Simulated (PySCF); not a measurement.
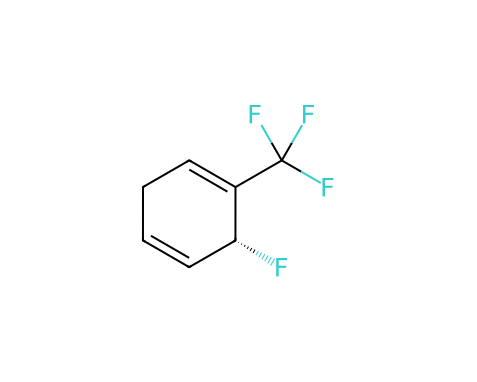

Write the SMILES.

F[C@@H]1C=CCC=C1C(F)(F)F

What is the molecular formula?

C7H6F4.

An optimisation with GFN2-xTB gave a structure of which point group?

C1.

The parts below concern this one geometry. Atoms keep their numbers from picture to picture. The computed structure is the end point of a GFN2-xTB optimisation. No frequency run is at hand to confirm it as a minimum.

### Geometry

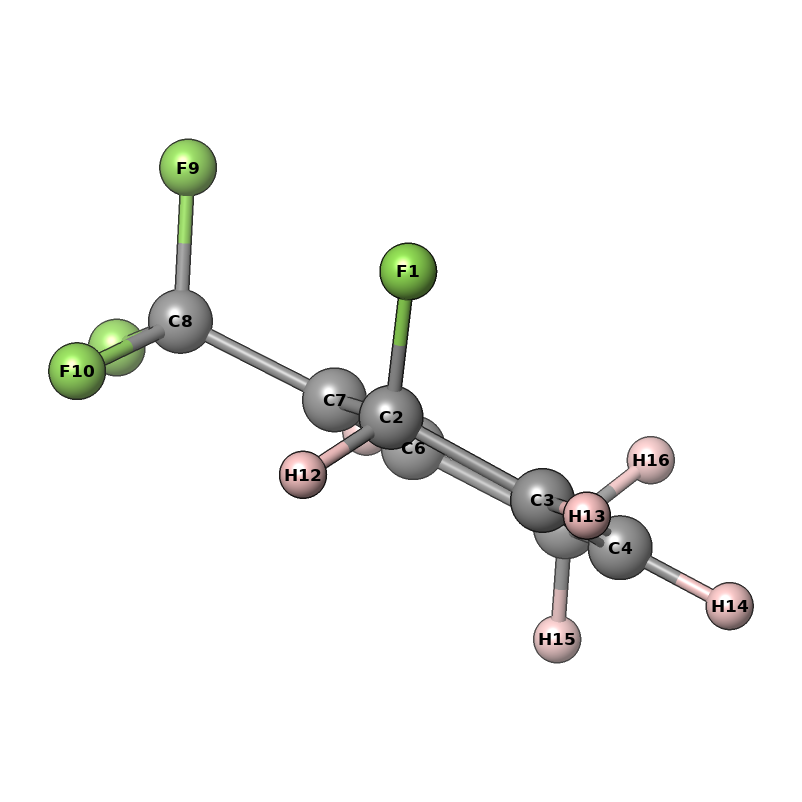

C7 lies behind C2. The molecule seen a little off the C2–C7 bond, C2 in front. Distant atoms are faded towards the background colour. No frequency run is at hand to confirm it as a minimum.

What is the torsion angle F1–C2–C7–C8? The sign is positive where the front bond must turn clockwise to cover the back bond.

−61°, synclinal (gauche).

### Charges

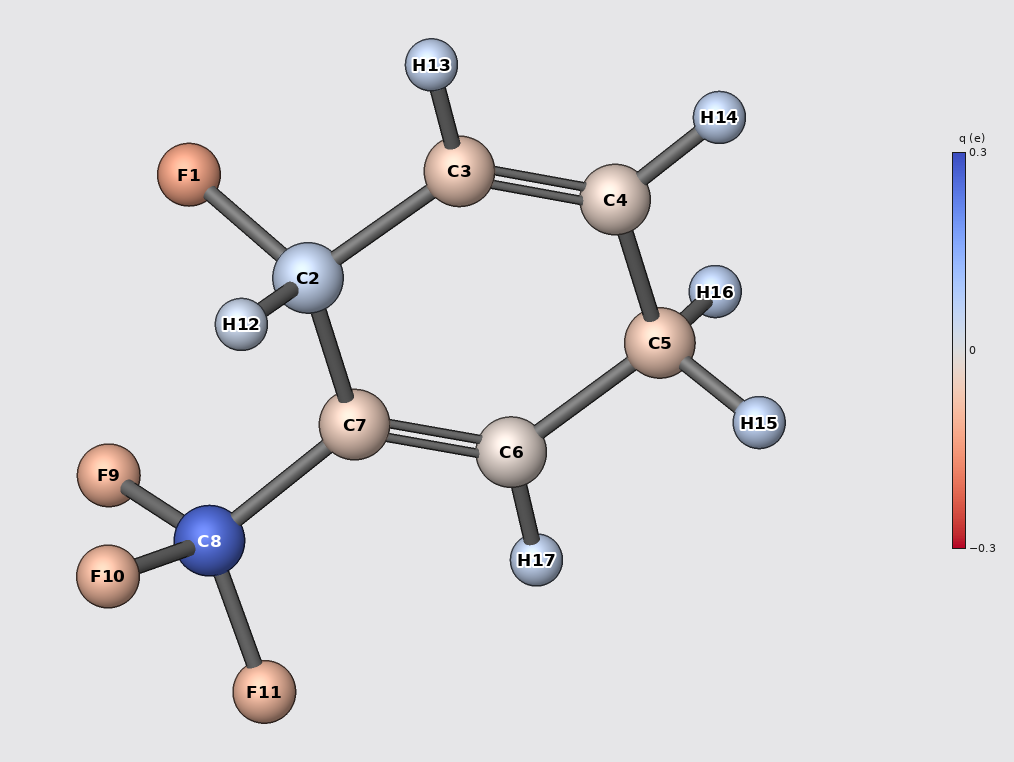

Atoms are coloured by their Hirshfeld charges. No frequency run is at hand to confirm it as a minimum. Method: PBE0/pcSseg-1, gas phase (PySCF 2.14.0).

Which atom carries the highest charge (most positive or least negative)?

C8 (0.25 e).

And the lowest?

F1 (−0.13 e).

Give the Hirshfeld charges atom by atom.

| atom | value (e) |
| --- | --- |
| F1 | −0.13 |
| C2 | 0.05 |
| C3 | −0.06 |
| C4 | −0.03 |
| C5 | −0.06 |
| C6 | −0.02 |
| C7 | −0.05 |
| C8 | 0.25 |
| F9 | −0.10 |
| F10 | −0.09 |
| F11 | −0.09 |
| H12 | 0.04 |
| H13 | 0.05 |
| H14 | 0.05 |
| H15 | 0.06 |
| H16 | 0.06 |
| H17 | 0.05 |

### NMR shielding

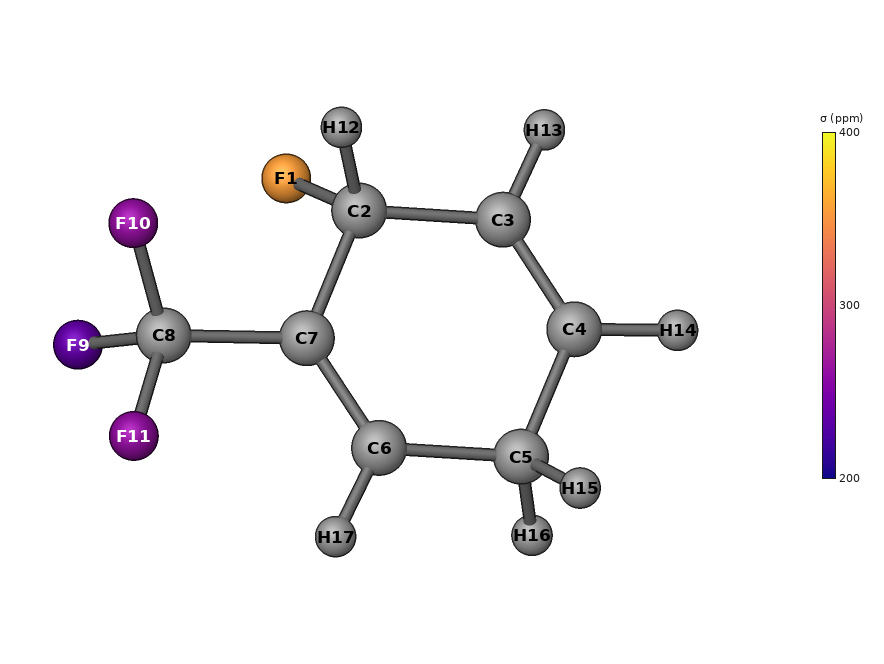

Atoms are coloured by their isotropic NMR shieldings (F only, the others grey). No frequency run is at hand to confirm it as a minimum. Properties computed with GIAO PBE0/pcSseg-1 NMR shielding, non-relativistic, gas phase (PySCF 2.14.0).

Which F atom is the most shielded (lowest chemical shift)?

F1 (355.1 ppm).

Which F atom is the least shielded (highest chemical shift)?

F9 (236.7 ppm).

How wide is the range of F shifts?

118.4 ppm.

List the isotropic NMR shieldings of the F atoms.

```json
{"atom": "F1", "σ (ppm)": "355.1"}
{"atom": "F9", "σ (ppm)": "236.7"}
{"atom": "F10", "σ (ppm)": "262.5"}
{"atom": "F11", "σ (ppm)": "262.4"}
```

### Electronic properties

No frequency run is at hand to confirm it as a minimum. Method: PBE0/pcSseg-1, gas phase (PySCF 2.14.0).

Computed properties:

- dipole moment: 4.34 D
- HOMO energy (Kohn–Sham orbital): −8.07 eV
- LUMO energy (Kohn–Sham orbital): −0.82 eV
- HOMO–LUMO gap: 7.25 eV

### Ring current

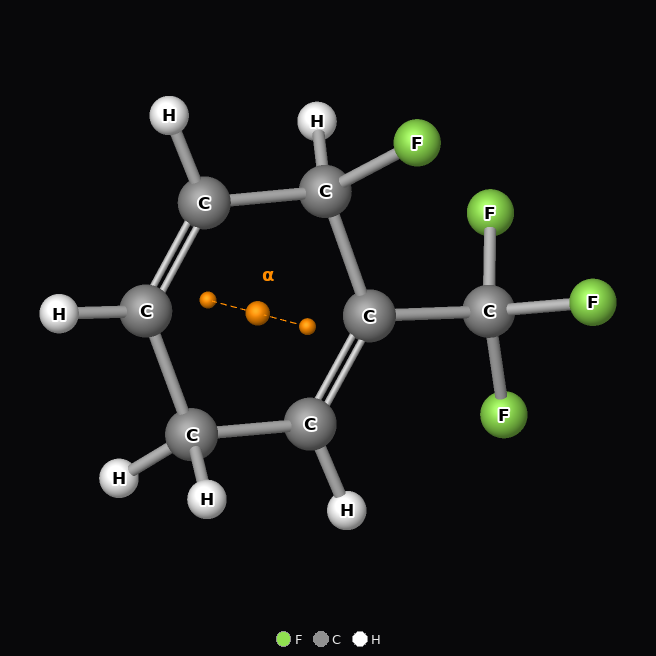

The small points mark where nucleus-independent chemical shifts (NICS) were computed: at the centre of each lettered ring and 1 Å above and below it. No frequency run is at hand to confirm it as a minimum. Level of theory: GIAO PBE0/pcSseg-1 NMR shielding, non-relativistic, gas phase (PySCF 2.14.0).

Give NICS(0), NICS(1) and the out-of-plane component NICS(1)zz for each ring (means of the two sides).

| ring | members | NICS(0) | NICS(1) | NICS(1)zz |
| --- | --- | --- | --- | --- |
| α | C6 | 0.6 | −2.3 | −0.1 |

Values in ppm.

What do the values say about the ring currents?

Ring α: weak, as in a non-aromatic ring. NICS is one index among several.

Run time: the PBE0/pcSseg-1 NMR shielding run behind this (17 atoms in its input) took 38 s (wall time) on one thread (processor not recorded).
